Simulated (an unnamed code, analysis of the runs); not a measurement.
# Conductance against length: trans-(CH=CH)1 chain with thiolate ends, between Au (111) faces with adatoms, and longer members, part 3 of 5

Wanted: G and thermopower along the series, and a fit against length.

unnamed code; DFT PBE, plane waves, PAW; relaxation of a junction, electrodes held but for their tips (the session's first sound run).

So far, conductance of the junction (G₀): step 3 (transmission between the leads, 80 atoms, molecule oligoene …) 0.801.

### Step 5. Relaxation of the scattering region, 84 atoms, molecule oligoene 2, thiolate ends, units 2

This step: DFT PBE, plane waves, PAW; relaxation of a junction, electrodes held but for their tips (unnamed code).

System of this step: trans-(CH=CH)2 chain with thiolate ends, between Au (111) faces with adatoms. The cell holds 84 atoms: 74 Au, 2 S, 4 C and 4 H. Cell: a = 8.825 Å, b = 8.825 Å, c = 31.120 Å, α = 90.0°, β = 90.0°, γ = 60.0°. Electrodes: Au (111) 3x3 face with an adatom; the apex atoms were set 9.840 Å apart; the free molecule is S/C=C/C=C/S. Regions: lower lead, 37 atoms (37 Au); bridge, 10 atoms (2 S, 4 C and 4 H); upper lead, 37 atoms (37 Au). The structure is stacked along c, and the current runs across the ab planes.

The bridge and the electrodes' tips relax, while 72 atoms stay at the lead's spacing, so that the ends still repeat as a lead.

The input, input.yaml:

```yaml
crystal:
  lattice:
    - [8.8246926292, 0.0, 0.0]
    - [4.4123463146, 7.6424079975, 0.0]
    - [0.0, 0.0, 31.1200037637]
  atoms:
    - { symbol: Au, position: [0.722222222, 0.722222222, 0.0] }
    - { symbol: Au, position: [0.722222222, 0.055555556, 0.0] }
    - { symbol: Au, position: [0.722222222, 0.388888889, 0.0] }
    - { symbol: Au, position: [0.055555556, 0.722222222, 0.0] }
    - { symbol: Au, position: [0.055555556, 0.055555556, 0.0] }
    - { symbol: Au, position: [0.055555556, 0.388888889, 0.0] }
    - { symbol: Au, position: [0.388888889, 0.722222222, 0.0] }
    - { symbol: Au, position: [0.388888889, 0.055555556, 0.0] }
    - { symbol: Au, position: [0.388888889, 0.388888889, 0.0] }
    - { symbol: Au, position: [0.833333333, 0.833333333, 0.077177919] }
    - { symbol: Au, position: [0.833333333, 0.166666667, 0.077177919] }
    - { symbol: Au, position: [0.833333333, 0.5, 0.077177919] }
    - { symbol: Au, position: [0.166666667, 0.833333333, 0.077177919] }
    - { symbol: Au, position: [0.166666667, 0.166666667, 0.077177919] }
    - { symbol: Au, position: [0.166666667, 0.5, 0.077177919] }
    - { symbol: Au, position: [0.5, 0.833333333, 0.077177919] }
    - { symbol: Au, position: [0.5, 0.166666667, 0.077177919] }
    - { symbol: Au, position: [0.5, 0.5, 0.077177919] }
    - { symbol: Au, position: [0.944444444, 0.944444444, 0.154355837] }
    - { symbol: Au, position: [0.944444444, 0.277777778, 0.154355837] }
    - { symbol: Au, position: [0.944444444, 0.611111111, 0.154355837] }
    - { symbol: Au, position: [0.277777778, 0.944444444, 0.154355837] }
    - { symbol: Au, position: [0.277777778, 0.277777778, 0.154355837] }
    - { symbol: Au, position: [0.277777778, 0.611111111, 0.154355837] }
    - { symbol: Au, position: [0.611111111, 0.944444444, 0.154355837] }
    - { symbol: Au, position: [0.611111111, 0.277777778, 0.154355837] }
    - { symbol: Au, position: [0.611111111, 0.611111111, 0.154355837] }
    - { symbol: Au, position: [0.055555556, 0.055555556, 0.231533756] }
    - { symbol: Au, position: [0.055555556, 0.388888889, 0.231533756] }
    - { symbol: Au, position: [0.055555556, 0.722222222, 0.231533756] }
    - { symbol: Au, position: [0.388888889, 0.055555556, 0.231533756] }
    - { symbol: Au, position: [0.388888889, 0.388888889, 0.231533756] }
    - { symbol: Au, position: [0.388888889, 0.722222222, 0.231533756] }
    - { symbol: Au, position: [0.722222222, 0.055555556, 0.231533756] }
    - { symbol: Au, position: [0.722222222, 0.388888889, 0.231533756] }
    - { symbol: Au, position: [0.722222222, 0.722222222, 0.231533756] }
    - { symbol: Au, position: [0.5, 0.5, 0.30330922] }
    - { symbol: S, position: [0.342234985, 0.500000482, 0.363170687] }
    - { symbol: C, position: [0.480087826, 0.50000033, 0.402669763] }
    - { symbol: C, position: [0.44378662, 0.499999834, 0.444481999] }
    - { symbol: C, position: [0.556213917, 0.499999657, 0.478340157] }
    - { symbol: C, position: [0.519912882, 0.49999892, 0.520152382] }
    - { symbol: S, position: [0.657765775, 0.499998579, 0.559651456] }
    - { symbol: H, position: [0.597642657, 0.500000864, 0.392333973] }
    - { symbol: H, position: [0.325198976, 0.499999534, 0.454142597] }
    - { symbol: H, position: [0.674801497, 0.499999978, 0.468679556] }
    - { symbol: H, position: [0.402358204, 0.499998194, 0.530488167] }
    - { symbol: Au, position: [0.5, 0.5, 0.619512861] }
    - { symbol: Au, position: [0.277777778, 0.277777778, 0.691288325] }
    - { symbol: Au, position: [0.277777778, 0.611111111, 0.691288325] }
    - { symbol: Au, position: [0.277777778, 0.944444444, 0.691288325] }
    - { symbol: Au, position: [0.611111111, 0.277777778, 0.691288325] }
    - { symbol: Au, position: [0.611111111, 0.611111111, 0.691288325] }
    - { symbol: Au, position: [0.611111111, 0.944444444, 0.691288325] }
    - { symbol: Au, position: [0.944444444, 0.277777778, 0.691288325] }
    - { symbol: Au, position: [0.944444444, 0.611111111, 0.691288325] }
    - { symbol: Au, position: [0.944444444, 0.944444444, 0.691288325] }
    - { symbol: Au, position: [0.388888889, 0.388888889, 0.768466244] }
    - { symbol: Au, position: [0.388888889, 0.722222222, 0.768466244] }
    - { symbol: Au, position: [0.388888889, 0.055555556, 0.768466244] }
    - { symbol: Au, position: [0.722222222, 0.388888889, 0.768466244] }
    - { symbol: Au, position: [0.722222222, 0.722222222, 0.768466244] }
    - { symbol: Au, position: [0.722222222, 0.055555556, 0.768466244] }
    - { symbol: Au, position: [0.055555556, 0.388888889, 0.768466244] }
    - { symbol: Au, position: [0.055555556, 0.722222222, 0.768466244] }
    - { symbol: Au, position: [0.055555556, 0.055555556, 0.768466244] }
    - { symbol: Au, position: [0.5, 0.5, 0.845644163] }
    - { symbol: Au, position: [0.5, 0.833333333, 0.845644163] }
    - { symbol: Au, position: [0.5, 0.166666667, 0.845644163] }
    - { symbol: Au, position: [0.833333333, 0.5, 0.845644163] }
    - { symbol: Au, position: [0.833333333, 0.833333333, 0.845644163] }
    - { symbol: Au, position: [0.833333333, 0.166666667, 0.845644163] }
    - { symbol: Au, position: [0.166666667, 0.5, 0.845644163] }
    - { symbol: Au, position: [0.166666667, 0.833333333, 0.845644163] }
    - { symbol: Au, position: [0.166666667, 0.166666667, 0.845644163] }
    - { symbol: Au, position: [0.611111111, 0.611111111, 0.922822081] }
    - { symbol: Au, position: [0.611111111, 0.944444444, 0.922822081] }
    - { symbol: Au, position: [0.611111111, 0.277777778, 0.922822081] }
    - { symbol: Au, position: [0.944444444, 0.611111111, 0.922822081] }
    - { symbol: Au, position: [0.944444444, 0.944444444, 0.922822081] }
    - { symbol: Au, position: [0.944444444, 0.277777778, 0.922822081] }
    - { symbol: Au, position: [0.277777778, 0.611111111, 0.922822081] }
    - { symbol: Au, position: [0.277777778, 0.944444444, 0.922822081] }
    - { symbol: Au, position: [0.277777778, 0.277777778, 0.922822081] }
kpoints:
  mp_grid: { grid: [2, 2, 1] }
scf:
  occupations: { method: fermi_dirac, width: 0.1 }
hamiltonian:
  xc: pbe
relax:
  constraints:
    - { sites: [0, 1, 2, 3, 4, 5, 6, 7, 8, 9, 10, 11, 12, 13, 14, 15, 16, 17, 18, 19, 20, 21, 22, 23, 24, 25, 26, 27, 28, 29, 30, 31, 32, 33, 34, 35, 48, 49, 50, 51, 52, 53, 54, 55, 56, 57, 58, 59, 60, 61, 62, 63, 64, 65, 66, 67, 68, 69, 70, 71, 72, 73, 74, 75, 76, 77, 78, 79, 80, 81, 82, 83] }
  f_tol: 0.05
  max_steps: 35
```

On the command line:

```
$ dft run input.yaml --threads 16 --pin off --max-ram 61440MiB --backend cuda --events-out ev --progress --plain --runs-dir out --max-vram 78GiB
```

Numbers of over 12 decimals in the logs are rounded to 6 here.

The log of the run:

```text
[...]
SCF 1 converged in 7 iterations: F = -975912.535038 eV  dr2 = 5.60e-5
[...]
relax step   2: F+E_penalty+E_count = -975912.62639793 eV  Δ(F+E_penalty+E_count) = -9.136e-2 eV  max|allowed force component| = 1.201e0 eV/Å  Δτ_max = 0.1905 Å  (7 SCF iters, dr2 threshold 1.00e-4 eV, accepted)
[...]
- { symbol: C, position: [0.511270, 0.499112, 0.520581] }
    - { symbol: S, position: [0.614833, 0.540499, 0.560951] }
    - { symbol: H, position: [0.583288, 0.542161, 0.394390] }
    - { symbol: H, position: [0.362266, 0.442080, 0.452737] }
    - { symbol: H, position: [0.637734, 0.557920, 0.470086] }
    - { symbol: H, position: [0.416712, 0.457839, 0.528432] }
[...]
- { symbol: Au, position: [0.944444444, 0.277778, 0.922822] }
    - { symbol: Au, position: [0.277777778, 0.611111, 0.922822] }
    - { symbol: Au, position: [0.277778, 0.944444, 0.922822] }
    - { symbol: Au, position: [0.277778, 0.277778, 0.922822] }
```

Elapsed: 22 s, on 1 × NVIDIA GB200 with 16 threads of Arm Neoverse V2, shared host; peak memory 1.9 GiB.

Step by step:

| step | energy less that of the first step (eV) | largest force component (eV/Å) |
| --- | --- | --- |
| 1 | 0.0000 | 2.2621 |
| 2 | -0.0914 | 1.2011 |
| 3 | -0.2139 | 0.6023 |
| 4 | -0.2235 | 0.4139 |
| 5 | -0.2354 | 0.0515 |
| 6 | -0.2371 | 0.0231 |
| 7 | -0.2381 | 0.0293 |
| 8 | -0.2389 | 0.0790 |
| 9 | -0.2399 | 0.0589 |
| 10 | -0.2410 | 0.0730 |
| 11 | -0.2414 | 0.0926 |
| 12 | -0.2425 | 0.0390 |
| 13 | -0.2425 | 0.0386 |

The atoms that moved most (Å):

| atom | dx | dy | dz | length |
| --- | --- | --- | --- | --- |
| H46 | -0.072 | 0.443 | 0.044 | 0.451 |
| H45 | 0.072 | -0.443 | -0.044 | 0.451 |
| S43 | -0.200 | 0.310 | 0.040 | 0.371 |
| S38 | 0.200 | -0.310 | -0.040 | 0.371 |
| H44 | 0.059 | 0.322 | 0.064 | 0.334 |
| H47 | -0.059 | -0.322 | -0.064 | 0.334 |
| C41 | -0.043 | 0.126 | -0.008 | 0.134 |
| C40 | 0.043 | -0.126 | 0.008 | 0.134 |

The largest force component on a free atom ends at 0.039 eV/Å, under the limit of 0.05. The apex atoms end 10.05 Å apart, and their nearest bridge atoms lie at 2.28 Å (Au–S) and 2.28 Å (Au–S).

### Step 6. Transmission, 84 atoms, molecule oligoene 2, thiolate ends, units 2

This step: DFT PBE, plane waves, PAW; transmission of a junction between electrodes (unnamed code).

The transmission is computed for this geometry in the same way.

The input, input.yaml:

```yaml
crystal:
  lattice:
    - [8.8246926292, 0.0, 0.0]
    - [4.4123463146, 7.6424079975, 0.0]
    - [0.0, 0.0, 31.1200037637]
  atoms:
    - { symbol: Au, position: [0.722222222, 0.722222222, 4.1e-09] }
    - { symbol: Au, position: [0.722222222, 0.055555556, 4.1e-09] }
    - { symbol: Au, position: [0.722222222, 0.388888889, 4.1e-09] }
    - { symbol: Au, position: [0.055555556, 0.722222222, 4.1e-09] }
    - { symbol: Au, position: [0.055555556, 0.055555556, 4.1e-09] }
    - { symbol: Au, position: [0.055555556, 0.388888889, 4.1e-09] }
    - { symbol: Au, position: [0.388888889, 0.722222222, 4.1e-09] }
    - { symbol: Au, position: [0.388888889, 0.055555556, 4.1e-09] }
    - { symbol: Au, position: [0.388888889, 0.388888889, 4.1e-09] }
    - { symbol: Au, position: [0.833333333, 0.833333333, 0.0771779226] }
    - { symbol: Au, position: [0.833333333, 0.166666667, 0.0771779226] }
    - { symbol: Au, position: [0.833333333, 0.5, 0.0771779226] }
    - { symbol: Au, position: [0.166666667, 0.833333333, 0.0771779226] }
    - { symbol: Au, position: [0.166666667, 0.166666667, 0.0771779226] }
    - { symbol: Au, position: [0.166666667, 0.5, 0.0771779226] }
    - { symbol: Au, position: [0.5, 0.833333333, 0.0771779226] }
    - { symbol: Au, position: [0.5, 0.166666667, 0.0771779226] }
    - { symbol: Au, position: [0.5, 0.5, 0.0771779226] }
    - { symbol: Au, position: [0.944444444, 0.944444444, 0.1543558411] }
    - { symbol: Au, position: [0.944444444, 0.277777778, 0.1543558411] }
    - { symbol: Au, position: [0.944444444, 0.611111111, 0.1543558411] }
    - { symbol: Au, position: [0.277777778, 0.944444444, 0.1543558411] }
    - { symbol: Au, position: [0.277777778, 0.277777778, 0.1543558411] }
    - { symbol: Au, position: [0.277777778, 0.611111111, 0.1543558411] }
    - { symbol: Au, position: [0.611111111, 0.944444444, 0.1543558411] }
    - { symbol: Au, position: [0.611111111, 0.277777778, 0.1543558411] }
    - { symbol: Au, position: [0.611111111, 0.611111111, 0.1543558411] }
    - { symbol: Au, position: [0.055555556, 0.055555556, 0.2315337601] }
    - { symbol: Au, position: [0.055555556, 0.388888889, 0.2315337601] }
    - { symbol: Au, position: [0.055555556, 0.722222222, 0.2315337601] }
    - { symbol: Au, position: [0.388888889, 0.055555556, 0.2315337601] }
    - { symbol: Au, position: [0.388888889, 0.388888889, 0.2315337601] }
    - { symbol: Au, position: [0.388888889, 0.722222222, 0.2315337601] }
    - { symbol: Au, position: [0.722222222, 0.055555556, 0.2315337601] }
    - { symbol: Au, position: [0.722222222, 0.388888889, 0.2315337601] }
    - { symbol: Au, position: [0.722222222, 0.722222222, 0.2315337601] }
    - { symbol: Au, position: [0.5011731019, 0.4980562806, 0.3000160639] }
    - { symbol: S, position: [0.385166637, 0.4595010293, 0.3618707775] }
    - { symbol: C, position: [0.4887296922, 0.5008876986, 0.4022408821] }
    - { symbol: C, position: [0.4569223748, 0.4834740767, 0.4447320161] }
    - { symbol: C, position: [0.5430776252, 0.5165259233, 0.478090073] }
    - { symbol: C, position: [0.5112703078, 0.4991123014, 0.520581207] }
    - { symbol: S, position: [0.614833363, 0.5404989707, 0.5609513116] }
    - { symbol: H, position: [0.5832882711, 0.542160536, 0.3943896303] }
    - { symbol: H, position: [0.3622661561, 0.4420799211, 0.4527365442] }
    - { symbol: H, position: [0.6377338439, 0.5579200789, 0.4700855449] }
    - { symbol: H, position: [0.4167117289, 0.457839464, 0.5284324588] }
    - { symbol: Au, position: [0.4988268981, 0.5019437194, 0.6228060253] }
    - { symbol: Au, position: [0.277777778, 0.277777778, 0.6912883291] }
    - { symbol: Au, position: [0.277777778, 0.611111111, 0.6912883291] }
    - { symbol: Au, position: [0.277777778, 0.944444444, 0.6912883291] }
    - { symbol: Au, position: [0.611111111, 0.277777778, 0.6912883291] }
    - { symbol: Au, position: [0.611111111, 0.611111111, 0.6912883291] }
    - { symbol: Au, position: [0.611111111, 0.944444444, 0.6912883291] }
    - { symbol: Au, position: [0.944444444, 0.277777778, 0.6912883291] }
    - { symbol: Au, position: [0.944444444, 0.611111111, 0.6912883291] }
    - { symbol: Au, position: [0.944444444, 0.944444444, 0.6912883291] }
    - { symbol: Au, position: [0.388888889, 0.388888889, 0.7684662481] }
    - { symbol: Au, position: [0.388888889, 0.722222222, 0.7684662481] }
    - { symbol: Au, position: [0.388888889, 0.055555556, 0.7684662481] }
    - { symbol: Au, position: [0.722222222, 0.388888889, 0.7684662481] }
    - { symbol: Au, position: [0.722222222, 0.722222222, 0.7684662481] }
    - { symbol: Au, position: [0.722222222, 0.055555556, 0.7684662481] }
    - { symbol: Au, position: [0.055555556, 0.388888889, 0.7684662481] }
    - { symbol: Au, position: [0.055555556, 0.722222222, 0.7684662481] }
    - { symbol: Au, position: [0.055555556, 0.055555556, 0.7684662481] }
    - { symbol: Au, position: [0.5, 0.5, 0.8456441666] }
    - { symbol: Au, position: [0.5, 0.833333333, 0.8456441666] }
    - { symbol: Au, position: [0.5, 0.166666667, 0.8456441666] }
    - { symbol: Au, position: [0.833333333, 0.5, 0.8456441666] }
    - { symbol: Au, position: [0.833333333, 0.833333333, 0.8456441666] }
    - { symbol: Au, position: [0.833333333, 0.166666667, 0.8456441666] }
    - { symbol: Au, position: [0.166666667, 0.5, 0.8456441666] }
    - { symbol: Au, position: [0.166666667, 0.833333333, 0.8456441666] }
    - { symbol: Au, position: [0.166666667, 0.166666667, 0.8456441666] }
    - { symbol: Au, position: [0.611111111, 0.611111111, 0.9228220851] }
    - { symbol: Au, position: [0.611111111, 0.944444444, 0.9228220851] }
    - { symbol: Au, position: [0.611111111, 0.277777778, 0.9228220851] }
    - { symbol: Au, position: [0.944444444, 0.611111111, 0.9228220851] }
    - { symbol: Au, position: [0.944444444, 0.944444444, 0.9228220851] }
    - { symbol: Au, position: [0.944444444, 0.277777778, 0.9228220851] }
    - { symbol: Au, position: [0.277777778, 0.611111111, 0.9228220851] }
    - { symbol: Au, position: [0.277777778, 0.944444444, 0.9228220851] }
    - { symbol: Au, position: [0.277777778, 0.277777778, 0.9228220851] }
kpoints:
  mp_grid: { grid: [4, 4, 1] }
scf:
  occupations: { method: fermi_dirac, width: 0.1 }
hamiltonian:
  xc: pbe
output:
  transmission: { leads: [[75, 0]], e_range: [-0.7, 0.7], de: 0.035, kmesh: [4, 4] }
  dos: { projected: true, e_range: [-5, 4] }
  write_potential: true
  write_density: true
  volumetric_format: npy
```

The log of the run:

```text
[...]
Crystal: 84 atoms, lattice volume = 2098.792 Å³
Basis set: ecut = 420 eV, 40995 PW (Γ)
Bands: 863, of which v1, the nominal top of the filled ones, is band 719 counted from 1 (718 counted from 0)
Symmetry: 2 space group operations
[...]
k-points: 10 of 16
[...]
transmission: 480 of 480 steps passed
[...]
SCF converged after 11 iterations
[...]
--- Transmission ---
  basis      : 595 plane waves across, 48 finite elements along
  points     : 10, standing for a mesh of 4 x 4
  on the GPU : 10 of these points
[...]
filled         : 3.2 meV over the level at which it is neutral
    channels       : 7.687500e0 a spin
[...]
junction   : crystal 0 to crystal 0, -0.50 to 28.22 Å
    transmission   : 8.604826e-1 a spin
[...]
resistance     : 1.0234e-2 Ω µm² beyond half of each lead's own
```

Elapsed: 2.7 min, on 1 × NVIDIA GB200 with 16 threads; peak memory 18 GiB.

The transmission, one spin by energy, zero at the Fermi level:

| energy (eV) | transmission, one spin |
| --- | --- |
| -0.700 | 0.0380 |
| -0.595 | 0.0422 |
| -0.490 | 0.0510 |
| -0.385 | 0.0732 |
| -0.280 | 0.128 |
| -0.175 | 0.277 |
| -0.070 | 0.833 |
| -0.035 | 0.964 |
| 0.000 | 0.861 |
| 0.070 | 0.416 |
| 0.175 | 0.143 |
| 0.280 | 0.0770 |
| 0.385 | 0.0438 |
| 0.490 | 0.0239 |
| 0.595 | 0.0171 |
| 0.700 | 0.0133 |

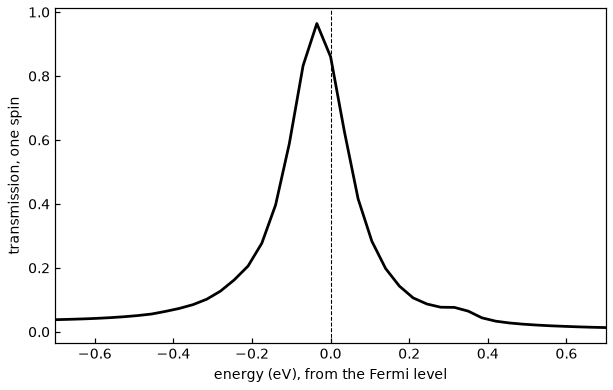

Transmission, one spin against energy.

The conductance is 0.766 G₀. The conductance is 0.96 times that of the last run that gave one. The lead's Hamiltonian steps by 23.7 meV, which the program lets pass, though it counts in the error estimate. The largest term of the program's error estimate is 32 %, from the steps of its leads' Hamiltonians or their offsets.

### Step 7. Landauer integrals, 84 atoms

This step: Landauer integrals over the computed T(E), interpolated linearly between its energies (analysis of the runs above).

T(E) held rigid; rough near sharp steps of T(E). Table of conductance at 300 K by shift of the leads' level:

| shift of the leads' level (eV) | conductance at 300 K (G₀) |
| --- | --- |
| -0.350 | 0.0904 |
| -0.300 | 0.121 |
| -0.250 | 0.170 |
| -0.200 | 0.255 |
| -0.150 | 0.404 |
| -0.100 | 0.621 |
| -0.050 | 0.794 |
| 0.000 | 0.758 |
| 0.050 | 0.551 |
| 0.100 | 0.343 |
| 0.150 | 0.208 |
| 0.200 | 0.132 |
| 0.250 | 0.0946 |
| 0.300 | 0.0764 |
| 0.350 | 0.0608 |

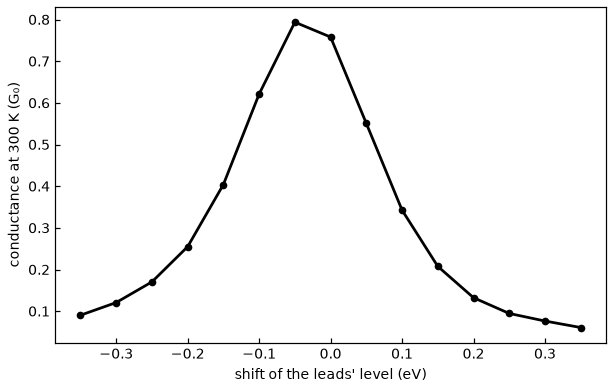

Conductance at 300 K against shift of the leads' level.

The thermopower is 24.6 μV/K. The Lorenz ratio is 0.71, where the Wiedemann-Franz law gives 1. These values rest on a semilocal level alignment and on the mesh across the current. Moving the level by up to 0.1 eV either way gives -47 to 72 μV/K.

(Continued in part 4 of 5.)

[Logs are printed without paths, hosts, clocks, repeated set-up lines and the standing remarks that a program may print on its own settings, such as how far it seeks lower states.]

[Hosts, paths, dates, database ids (printed as entryN), source tags and the programs' standing remarks are cut or masked in the printed files.]
